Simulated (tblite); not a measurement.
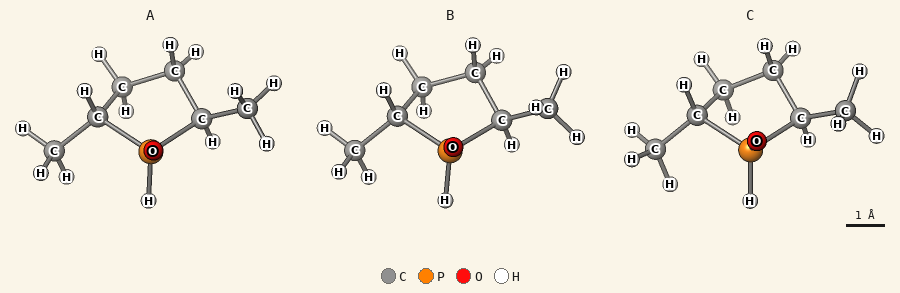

3 geometries from one relaxation of C6H13OP, in shuffled order. The picture is a ball-and-stick view, seen from a free direction.

The calculation used GFN2-xTB geometry optimisation, gas phase in tblite. 

Question: Put them in the order of the run, from the start to the converged end.

Answer: C, B, A. They are steps 0, 39, 95, at +13.6 kcal/mol, +1.09 kcal/mol relative to the last. The largest move after the best rigid fit is that of an H atom, 0.87 Å. Largest moves by element: H 0.87 Å, O 0.27 Å, C 0.09 Å, P 0.05 Å. Near-neighbour distances that change, for instance: C–H 1.127 → 1.088 Å, C–C 1.483 → 1.519 Å, O–P 1.492 → 1.464 Å, C–P 1.821 → 1.848 Å. Bond angles that change, for instance: C–P–H 112.3° → 105.7°, P–C–H 111.3° → 104.8°, C–P–O 110.9° → 117.3°. Groups turn about C–C by about 40°. Over 95 geometry steps the energy falls by 13.6 kcal/mol.

The GFN2-xTB geometry optimisation behind this (21 atoms in its input) took 0.54 s (wall time) on one thread of Arm Neoverse V2, with a peak memory of 0.18 GiB. The host was shared with other jobs, which can slow a run.
